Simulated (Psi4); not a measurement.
# BLYP/def2-TZVPP (core potential) run of RbI (SMILES [Rb][I])

Aim: the vertical singlet–triplet gap of RbI at BLYP/def2-TZVPP (core potential), from 2 runs. 

The results are computed with Psi4 1.11.

4 further runs of the same task are left out: 4 that didn't finish.

## Step 1: The system as given

The species is RbI (2 atoms), meant as a singlet with charge 0. As SMILES, `[Rb][I]`. The bond length is the measured one.

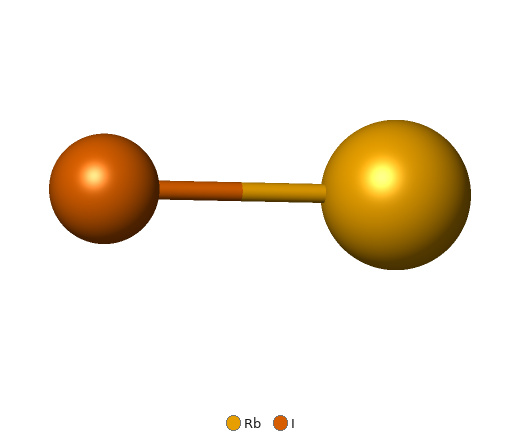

The structure, seen from a chosen angle (rubidium amber, iodine orange).

## Step 2: Energy and gradient at BLYP/def2-TZVPP (core potential)

File input.json:

```json
{
 "schema_name": "qcschema_input",
 "schema_version": 1,
 "molecule": {
  "schema_name": "qcschema_molecule",
  "schema_version": 2,
  "symbols": ["Rb", "I"],
  "geometry": [0.0, 0.0, 0.0, 0.0, 0.0, 6.00343124],
  "molecular_charge": 0,
  "molecular_multiplicity": 1,
  "fix_symmetry": "c1"
 },
 "driver": "gradient",
 "model": {
  "method": "blyp",
  "basis": "def2-TZVPP"
 },
 "keywords": {
  "puream": true,
  "e_convergence": 1e-09,
  "d_convergence": 1e-08,
  "scf_type": "pk",
  "dft_radial_points": 99,
  "dft_spherical_points": 590,
  "scf_properties": ["MULLIKEN_CHARGES", "WIBERG_LOWDIN_INDICES", "MAYER_INDICES"]
 }
}
```

The run is started by

```bash
$ psi4 --qcschema input.json -n 1 --memory 1600MB
```

stdout:

```text
[...]
    !!!  WARNING: ECP capability is in beta. Please check occupations closely.  !!!
[...]
  Running in c1 symmetry.
[...]
  Nuclear repulsion =   37.478567006957171
[...]
  Multiplicity = 1
[...]
  Nalpha       = 17
  Nbeta        = 17
[...]
    Number of basis functions: 90
[...]
   @RKS iter   1:  -321.32185991374337   -2.28030e+00   1.10349e-02 ADIIS/DIIS
[...]
   @RKS iter  11:  -321.79698183404349   -1.22782e-11   8.92777e-09 DIIS
[...]
    Orbital Energies [Eh]
    ---------------------
    Doubly Occupied:
       1A     -6.506963     2A     -4.566348     3A     -4.565189
       4A     -4.565189     5A     -1.702798     6A     -1.702274
       7A     -1.702274     8A     -1.701180     9A     -1.701178
      10A     -1.202396    11A     -0.604581    12A     -0.604581
      13A     -0.603475    14A     -0.523296    15A     -0.166309
      16A     -0.155877    17A     -0.155877
[...]
  @RKS Final Energy:  -321.79698183404349
   => Energetics <=
    Nuclear Repulsion Energy =             37.4785670069571708
    One-Electron Energy =                -634.8872626035642952
    Two-Electron Energy =                 301.5416924818284770
    DFT Exchange-Correlation Energy =     -25.9299787192648310
    Empirical Dispersion Energy =           0.0000000000000000
    VV10 Nonlocal Energy =                  0.0000000000000000
    Total Energy =                       -321.7969818340434927
[...]
 Multipole Moments:
 ------------------------------------------------------------------------------------
     Multipole            Electronic (a.u.)      Nuclear  (a.u.)        Total (a.u.)
 ------------------------------------------------------------------------------------
 L = 1.  Multiply by 2.5417464519 to convert [e a0] to [Debye]
 Dipole X            :         -0.0000002            0.0000000           -0.0000002
 Dipole Y            :         -0.0000002            0.0000000           -0.0000002
 Dipole Z            :        -32.1079922           27.7943336           -4.3136586
 Magnitude           :                                                    4.3136586
[...]
  Mulliken Charges: (a.u.)
   Center  Symbol    Alpha    Beta     Spin     Total
       1    RB     4.15197  4.15197  0.00000  0.69606
       2     I    12.84803 12.84803  0.00000 -0.69606
   Total alpha = 17.00000, Total beta = 17.00000, Total charge = -0.00000
  Mayer Bond Indices:
[...]
  -Total Gradient:
     Atom            X                  Y                   Z
    ------   -----------------  -----------------  -----------------
       1       -0.000000000855    -0.000000000812     0.006903274948
       2        0.000000000854     0.000000000811    -0.006927866073
[...]
```

The result, in JSON:

```text
{
 "driver": "gradient",
 "model": {
  "method": "blyp",
  "basis": "def2-TZVPP"
 },
 "success": true,
 "return_result": [-8.54941115159016e-10, -8.117708130854362e-10, 0.006903274947685004, 8.541110802687935e-10, 8.109168120715703e-10, -0.006927866072736856],
 "properties": {
  "calcinfo_nbasis": 90,
  "calcinfo_nmo": 90,
  "calcinfo_nalpha": 17,
  "calcinfo_nbeta": 17,
  "calcinfo_natom": 2,
  "nuclear_repulsion_energy": 37.47856700695717,
  "return_energy": -321.7969818340435,
  "return_gradient": [-8.54941115159016e-10, -8.117708130854362e-10, 0.006903274947685004, 8.541110802687935e-10, 8.109168120715703e-10, -0.006927866072736856],
  "scf_one_electron_energy": -634.8872626035643,
  "scf_two_electron_energy": 301.5416924818285,
  "scf_xc_energy": -25.92997871926483,
  "scf_dipole_moment": [-1.8242024691675838e-07, -1.7370221994018712e-07, -4.313658600206921],
  "scf_total_energy": -321.7969818340435,
  "scf_total_gradient": [-8.54941115159016e-10, -8.117708130854362e-10, 0.006903274947685004, 8.541110802687935e-10, 8.109168120715703e-10, -0.006927866072736856],
  "scf_iterations": 11
 }
}
```

Run time: 16 s. Hardware: 1 thread of Intel Xeon Platinum 8259CL at 2.50GHz (Skylake/Cascade Lake), shared host; peak memory 0.56 GiB.

## Step 3: The triplet at the same level

File calc.dat:

```
memory 1600 mb

molecule {
  0 3
  Rb     0.000000     0.000000     0.000000
  I      0.000000     0.000000     3.176879
  units angstrom
  symmetry c1
  no_reorient
  no_com
}

set {
  reference            uks
  puream               true
  e_convergence        1e-09
  d_convergence        1e-06
  scf_type             pk
  dft_radial_points    99
  dft_spherical_points 590
  maxiter              150
  level_shift          0.3
  level_shift_cutoff   1e-09
}

e_tot, wfn = gradient("blyp/def2-TZVPP", return_wfn=True)
oeprop(wfn, "MAYER_INDICES", "MULLIKEN_CHARGES", "WIBERG_LOWDIN_INDICES", title="BLYP")
```

The run is started by

```bash
$ psi4 calc.dat calc.out -n 1
```

calc.out:

```text
[...]
    !!!  WARNING: ECP capability is in beta. Please check occupations closely.  !!!
[...]
  Running in c1 symmetry.
[...]
  Nuclear repulsion =   37.478566983744109
[...]
  Multiplicity = 3
[...]
  Nalpha       = 18
  Nbeta        = 16
[...]
    Number of basis functions: 90
[...]
   @UKS iter   1:  -321.40010155262905   -2.35856e+00   8.87346e-03 DIIS/ADIIS/SHIFT
[...]
   @UKS iter  34:  -321.66276093585662   -9.27741e-10   1.96007e-07 DIIS/SHIFT
[...]
   @S^2 Observed:                2.001649190E+00
[...]
    Orbital Energies [Eh]
    ---------------------
    Alpha Occupied:
       1A     -6.660815     2A     -4.732048     3A     -4.713153
       4A     -4.712944     5A     -1.866606     6A     -1.861515
       7A     -1.861157     8A     -1.845758     9A     -1.845654
      10A     -1.178082    11A     -0.678830    12A     -0.580003
      13A     -0.579463    14A     -0.578986    15A     -0.314673
      16A     -0.281522    17A     -0.277316    18A     -0.076795
    Alpha Virtual:
      19A      0.271213    20A      0.273159    21A      0.274530
      22A      0.300495    23A      0.300528    24A      0.301797
      25A      0.305372    26A      0.307948    27A      0.314085
[...]
  @UKS Final Energy:  -321.66276093585662
   => Energetics <=
    Nuclear Repulsion Energy =             37.4785669837441091
    One-Electron Energy =                -631.3360059904708805
    Two-Electron Energy =                 298.0176348366101138
    DFT Exchange-Correlation Energy =     -25.8229567657399919
    Empirical Dispersion Energy =           0.0000000000000000
    VV10 Nonlocal Energy =                  0.0000000000000000
    Total Energy =                       -321.6627609358566247
[...]
 Multipole Moments:
 ------------------------------------------------------------------------------------
     Multipole            Electronic (a.u.)      Nuclear  (a.u.)        Total (a.u.)
 ------------------------------------------------------------------------------------
 L = 1.  Multiply by 2.5417464519 to convert [e a0] to [Debye]
 Dipole X            :         -0.0000048            0.0000000           -0.0000048
 Dipole Y            :          0.0000002            0.0000000            0.0000002
 Dipole Z            :       -149.4167549          150.0857811            0.6690262
 Magnitude           :                                                    0.6690262
[...]
  -Total Gradient:
     Atom            X                  Y                   Z
    ------   -----------------  -----------------  -----------------
       1       -0.000000000754    -0.000000000445     0.027629538798
       2        0.000000000748     0.000000000443    -0.027657306452
[...]
  Mulliken Charges: (a.u.)
   Center  Symbol    Alpha    Beta     Spin     Total
       1    RB     5.03034  4.02137  1.00897 -0.05171
       2     I    12.96966 11.97863  0.99103  0.05171
   Total alpha = 18.00000, Total beta = 16.00000, Total charge =  0.00000
  Mayer Bond Indices:
  Total Bond Index:
  Irrep: 1 Size: 2 x 2
                 1                   2
[...]
```

Run time: 29 s. Hardware: 1 thread of Intel Xeon Platinum 8259CL at 2.50GHz (Skylake/Cascade Lake), shared host; peak memory 0.56 GiB.

## Step 4: What came out

At BLYP/def2-TZVPP (core potential):

```
                                        quantity          value
                           singlet: total energy  -321.79698 Eh
                          singlet: dipole moment        10.96 D
                            singlet: HOMO energy       -4.24 eV
                            singlet: LUMO energy       -2.05 eV
                          singlet: HOMO–LUMO gap        2.19 eV
               singlet: largest force on an atom     0.356 eV/Å
                           triplet: total energy  -321.66276 Eh
                          triplet: dipole moment         1.70 D
     triplet: HOMO energy (highest over α and β)       -2.09 eV
                                   triplet: ⟨S²⟩          2.002
               triplet: largest force on an atom     1.422 eV/Å
vertical energy of the triplet above the singlet       3.652 eV
```

In words: At this shape the triplet lies 3.65 eV (352 kJ/mol) above the singlet. The largest force (singlet) is 0.36 eV/Å: the shape isn't a stationary point for this species at this level.
